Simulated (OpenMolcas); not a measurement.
## Single-point calculation of AlClF (part 1 of 2)

AlClF, multiplicity 2, computed with MRCI/STO-3G (OpenMolcas 26.06).

A bond length was changed on purpose from its optimised value.

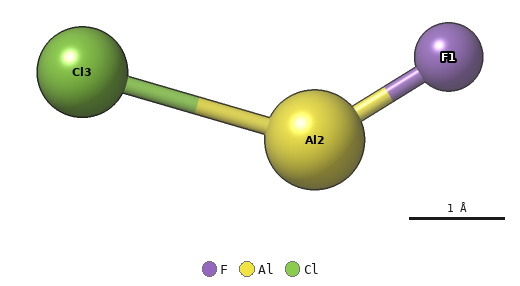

Figure 1. The structure (ball-and-stick view, seen on its broad side; atoms are numbered from 1 in the order of the input). Sticks mark near contacts. Bond lengths as drawn: Al–Cl 2.56 Å and Al–F 1.66 Å.

## The input
```
&GATEWAY
BasLib = $CurrDir
Coord = coord.xyz
Basis = STO-3G
Group = NoSym
&SEWARD
&RASSCF
FileOrb = $CurrDir/step2.RasOrb
Spin = 2
Nactel = 3 0 0
Inactive = 18
Ras2 = 3
OrbListing = Nothing
&MOTRA
LumOrb
Frozen = 11
&GUGA
Electrons = 17
Spin = 2
Inactive = 7
Active = 3
CIAll = 1
&MRCI
SDCI
```

## File coord.xyz
```
3

F     -1.545146     1.238870    -0.719935
Al    -0.777986    -0.212200    -0.447445
Cl     1.437120    -0.793970     0.706020
```

Machine: 1 thread of Arm Neoverse V1, 112 GiB of memory available, shared host.

Run as:
```bash
export MOLCAS_MEM=1860
pymolcas step5.input > step5.log
```

## Log
```
--- Start Module: gateway ---

                                              &GATEWAY

                       available to each process: 1.9 GB of memory, 1 thread

 Basis Set     1 Label: F.STO-3G
 Basis set is read from library:.
 basistype.tbl is not found

 Basis Set     2 Label: AL.STO-3G
 Basis set is read from library:.
 basistype.tbl is not found

 Basis Set     3 Label: CL.STO-3G
 Basis set is read from library:.
 basistype.tbl is not found

++    Symmetry information:
      ---------------------

                    Character Table for C1

                             E
                    a        1  x, y, xy, Rz, z, xz, Ry, yz, Rx, I
--

++    Basis set information:
      ----------------------

      Basis set label: F.STO-3G.........

      Electronic valence basis set:
      ------------------
      Associated Effective Charge   9.000000 au
      Associated Actual Charge      9.000000 au
      Nuclear Model: Point charge

      Shell  nPrim  nBasis  Cartesian Spherical Contaminant
         s       6       2        X
         p       3       1        X

      Basis set label: AL.STO-3G.........

      Electronic valence basis set:
      ------------------
      Associated Effective Charge  13.000000 au
      Associated Actual Charge     13.000000 au
      Nuclear Model: Point charge

      Shell  nPrim  nBasis  Cartesian Spherical Contaminant
         s       9       3        X
         p       6       2        X

      Basis set label: CL.STO-3G.........

      Electronic valence basis set:
      ------------------
      Associated Effective Charge  17.000000 au
      Associated Actual Charge     17.000000 au
      Nuclear Model: Point charge

      Shell  nPrim  nBasis  Cartesian Spherical Contaminant
         s       9       3        X
         p       6       2        X
--

++    Molecular structure info:
      -------------------------

                    ************************************************
                    **** Cartesian Coordinates / bohr, angstrom ****
                    ************************************************

     Center  Label                x              y              z                     x              y              z
        1      F1              -2.919903       2.341125      -1.360480             -1.545146       1.238870      -0.719935
        2      AL2             -1.470180      -0.401000      -0.845549             -0.777986      -0.212200      -0.447445
        3      CL3              2.715763      -1.500386       1.334184              1.437120      -0.793970       0.706020

                    ***************************************
                    *    InterNuclear Distances / bohr    *
                    ***************************************

               1 F1            2 AL2           3 CL3
    1 F1       0.000000
    2 AL2      3.144217        0.000000
    3 CL3      7.333427        4.845824        0.000000

                    *******************************************
                    *    InterNuclear Distances / angstrom    *
                    *******************************************

               1 F1            2 AL2           3 CL3
    1 F1       0.000000
    2 AL2      1.663848        0.000000
    3 CL3      3.880682        2.564300        0.000000
--

            Nuclear Potential Energy            103.68082564 au

--- Stop Module: gateway /rc=_RC_ALL_IS_WELL_ ---

--- Start Module: seward ---

                                              &SEWARD

                       available to each process: 1.9 GB of memory, 1 thread

               SEWARD will generate:
                  Multipole Moment integrals up to order  2
                  Kinetic Energy integrals
                  Nuclear Attraction integrals (point charge)
                  One-Electron Hamiltonian integrals
                  Velocity integrals
                  Orbital angular momentum around ( -0.0022  -0.2324  -0.0248 )
                  Velocity quadrupole around ( -0.0022  -0.2324  -0.0248 )
                  Two-Electron Repulsion integrals

                   Integrals are discarded if absolute value <: 1.00E-14
                   Integral cutoff threshold is set to       <: 1.00E-16

            Nuclear Potential Energy            103.68082564 au

      Basis set specifications :
      Symmetry species         a
      Basis functions           23

--- Stop Module: seward /rc=_RC_ALL_IS_WELL_ ---

--- Start Module: rasscf ---

                                              &RASSCF

                       available to each process: 1.9 GB of memory, 1 thread

      Header of the ONEINT file:
      --------------------------

      OrdInt status: non-squared

      Cartesian coordinates in angstrom:
      -----------------------------------------------------
      No.  Label        X            Y            Z
      -----------------------------------------------------
       1   F1        -1.54514600   1.23887000  -0.71993500
       2   AL2       -0.77798600  -0.21220000  -0.44744500
       3   CL3        1.43712000  -0.79397000   0.70602000
      -----------------------------------------------------
      Nuclear repulsion energy =  103.68082564

++    Wave function specifications:
      -----------------------------

      Number of closed shell electrons          36
      Number of electrons in active shells       3
      Max number of holes in RAS1 space          0
      Max nr of electrons in RAS3 space          0
      Number of inactive orbitals               18
      Number of active orbitals                  3
      Number of secondary orbitals               2
      Spin quantum number                      0.5
      State symmetry                             1
--

++    Orbital specifications:
      -----------------------

      Symmetry species                           1
                                                 a
      Frozen orbitals                            0
      Inactive orbitals                         18
      Active orbitals                            3
      RAS1 orbitals                              0
      RAS2 orbitals                              3
      RAS3 orbitals                              0
      Secondary orbitals                         2
      Deleted orbitals                           0
      Number of basis functions                 23
--

++    CI expansion specifications:
      ----------------------------

      Number of CSFs                             8
      Number of determinants                     9
      Number of root(s) required                 1
      Root chosen for geometry opt.              1
      CI root used                               1

      highest root included in the CI            1
      max. size of the explicit Hamiltonian      8
--

++    Optimization specifications:
      ----------------------------

      RASSCF algorithm: Conventional
      Maximum number of macro iterations       200
      Maximum number of SX iterations          100
      Threshold for RASSCF energy            1.000E-08
      Threshold for max MO rotation          1.000E-01
      Threshold for max BLB element          1.000E-04
      Level shift parameter                  5.000E-01
      Make Quasi-Newton update
--

      The MO-coefficients are taken from the file:
      step2.RasOrb
      Title: RASSCF average (pseudo-natural) orbitals

      Total molecular charge    0.00

      ************************************************************************************************************************
      *                                            Wave function control section                                             *
      ************************************************************************************************************************

                                         RASSCF iterations: Energy and convergence statistics
                                         ----------------------------------------------------

          iter iter root      energy       change     param      element    value   shift minimum  type update hh:mm:ss
 Nr of preliminary CI iterations:   1
        1   1    3    1  -791.66441068    0.00E+00  -2.78E-05   16  23 1  4.00E-06   0.26   0.00    SX    NO    0:00:00
        2   1    3    1  -791.66441068   -7.09E-11  -1.51E-05   18  22 1 -2.25E-06   0.26   0.00    SX    NO    0:00:00
        3   1    2    1  -791.66441068   -2.84E-11  -1.80E-05   18  22 1 -1.38E-06   0.26   0.00    SX    NO    0:00:00
        4   1    2    1  -791.66441068   -2.25E-11  -2.13E-05   18  22 1 -8.75E-07   0.26   0.00    SX    NO    0:00:00
      Convergence after  4 iterations
        5   1    2    1  -791.66441068   -2.30E-11  -2.13E-05   18  22 1 -5.71E-07   0.26   0.00    SX    NO    0:00:00

      ************************************************************************************************************************
                                                      Wave function printout:
                       occupation of active orbitals, and spin coupling of open shells (u,d: Spin up or down)
      ************************************************************************************************************************

      Note: transformation to natural orbitals
      has been made, which may change the order of the CSFs.

      printout of CI-coefficients larger than  0.05 for root  1
      energy=    -791.664411
      conf/sym  111     Coeff  Weight
             1  2u0   0.99762 0.99525
             7  u02  -0.05893 0.00347

      Natural orbitals and occupation numbers for root  1
      sym 1:   1.993982   0.996532   0.009486

      ************************************************************************************************************************
      *                                                    Final results                                                     *
      ************************************************************************************************************************

++    Final optimization conditions:
      ------------------------------

      Average CI energy                            -791.66441068
      RASSCF energy for state  1                   -791.66441068
      Super-CI energy                                -0.00000000
      RASSCF energy change                           -0.00000000
      Max change in MO coefficients               1.566E-05
      Max non-diagonal density matrix element    -2.132E-05
      Maximum BLB matrix element                 -5.706E-07
      (orbital pair  18,  22 in symmetry   1)
      Norm of electronic gradient            1.065E-06
--

      Final state energy(ies):
      ------------------------

::    RASSCF root number  1 Total energy:   -791.66441068
      Von Neumann Entropy (Root   1) =  0.54171

      Mulliken population analysis for root number:  1
      -----------------------------------------------

++    Molecular charges:
      ------------------

      Mulliken charges per centre
      ---------------------------

                F1      AL2     CL3
      Total    9.3401 12.0847 17.5753

      N-E     -0.3401  0.9153 -0.5753

      Total electronic charge=   39.000000

      Total            charge=   -0.000000
--

      Expectation values of various properties for root number:  1
      -----------------------------------------------------------

++    Molecular properties:
      ---------------------

      Charge (e):
                      =   -0.0000
      Dipole Moment (debye):
      Origin of the operator (angstrom)=   -0.0011   -0.1230   -0.0131
                   X= -4.8172E+00               Y=  1.1428E-01               Z= -2.6254E+00           Total=  5.4874E+00
      Quadrupole Moment (debye*angstrom):
      Origin of the operator (angstrom)=   -0.0011   -0.1230   -0.0131
                  XX= -2.9939E+01              XY=  6.2201E+00              XZ= -3.6497E+00              YY= -2.7879E+01
                  YZ=  2.8194E+00              ZZ= -2.3828E+01
      In traceless form (debye*angstrom)
                  XX= -4.0853E+00              XY=  9.3302E+00              XZ= -5.4746E+00              YY= -9.9520E-01
                  YZ=  4.2292E+00              ZZ=  5.0805E+00
--

      Mulliken spin population analysis for root number:  1
      ---------------------------------------------------

++    Molecular charges:
      ------------------

      Mulliken spin population per centre
      ---------------------------

                F1      AL2     CL3
      Total    0.0985  0.7175  0.1841

      Total electronic spin=    1.000000
--

      Average orbitals are written to the RASORB file
      Natural orbitals for root   1 are written to the RASORB.1 file
      Spin density orbitals for root   1 are written to the SPDORB.1 file

--- Stop Module: rasscf /rc=_RC_ALL_IS_WELL_ ---

--- Start Module: motra ---

                                               &MOTRA

                       available to each process: 1.9 GB of memory, 1 thread

      *** WARNING: Default frozen orbitals is overwritten by user input.
      *** Default values:   8

      Header of the integral files:

      Header of MO coefficients source file:
      * RASSCF average (pseudo-natural) orbitals

      Cartesian coordinates in angstrom:
      -----------------------------------------------------
      No.  Label        X            Y            Z
      -----------------------------------------------------
       1   F1        -1.54514600   1.23887000  -0.71993500
       2   AL2       -0.77798600  -0.21220000  -0.44744500
       3   CL3        1.43712000  -0.79397000   0.70602000
      -----------------------------------------------------
      Nuclear repulsion energy =  103.68082564

      Orbital specifications:
      -----------------------

      Symmetry species:              1
      Number of basis functions:    23
      Frozen orbitals:              11
      Deleted orbitals:              0
      Number of orbitals used:      12

       SYMMETRY  BASIS FUNCTIONS       ORBITALS      INTEGRALS   CPU(SEC)  I/O(SEC)
        1 1 1 1   23  23  23  23    12  12  12  12        3081       0.00      0.00

       TOTAL CPU TIME(SEC)    0.01TOTAL I/O TIME(SEC)    0.00

--- Stop Module: motra /rc=_RC_ALL_IS_WELL_ ---

--- Start Module: guga ---

                                               &GUGA

                       available to each process: 1.9 GB of memory, 1 thread

      ************************************************************************************************************************
      *                                                        Title:                                                        *
      *                                                 (No title was given)                                                 *
      ************************************************************************************************************************

      ALL SINGLE AND DOUBLE REPLACEMENTS

      NUMBER OF ELECTRONS IN CI        17
      TOTAL SPIN QUANTUM NUMBER      0.50

              ORBITALS PER SYMMETRY
                  1
      INACTIVE    7
      ACTIVE      3
      VALENCE     0
      CORE        0
      ONEOCC      0
  Number of vertices                  146                  123

      INTERNAL CONFIGURATIONS (FORMAL)

      NUMBER OF VALENCE STATES             218
      NUMBER OF DOUBLET COUPLED SINGLES    632
      NUMBER OF TRIPLET COUPLED DOUBLES    255
      NUMBER OF SINGLET COUPLED DOUBLES    290

      OCCUPATION OF REFERENCE STATES

      REF.STATE  ORB: 1   2   3
          1           0   1   2
          2           0   2   1
          3           1   0   2
          4           1   1   1
          5           1   1   1
          6           1   2   0
          7           2   0   1
          8           2   1   0
      WAVE-FUNCTION SYMMETRY LABEL:  1

      INTERNAL CONFIGURATIONS (REAL)

      NUMBER OF VALENCE STATES             218
      NUMBER OF DOUBLET COUPLED SINGLES    632
      NUMBER OF TRIPLET COUPLED DOUBLES    255
      NUMBER OF SINGLET COUPLED DOUBLES    290

      COEFFICIENTS FOR DIAG    18667
      TIME FOR DIAG                0

      COEFFICIENTS FOR ABCI     3747
      MAXIMUM NUMBER OF ELEMENTS  1249
      TIME FOR ABCI                0

      COEFFICIENTS FOR IJKL   454318
      TIME FOR IJKL                0
```

Timing: the OpenMolcas run behind this (3 atoms in its input) needed 2.3 s on one thread of Arm Neoverse V1. The machine was shared with other jobs.
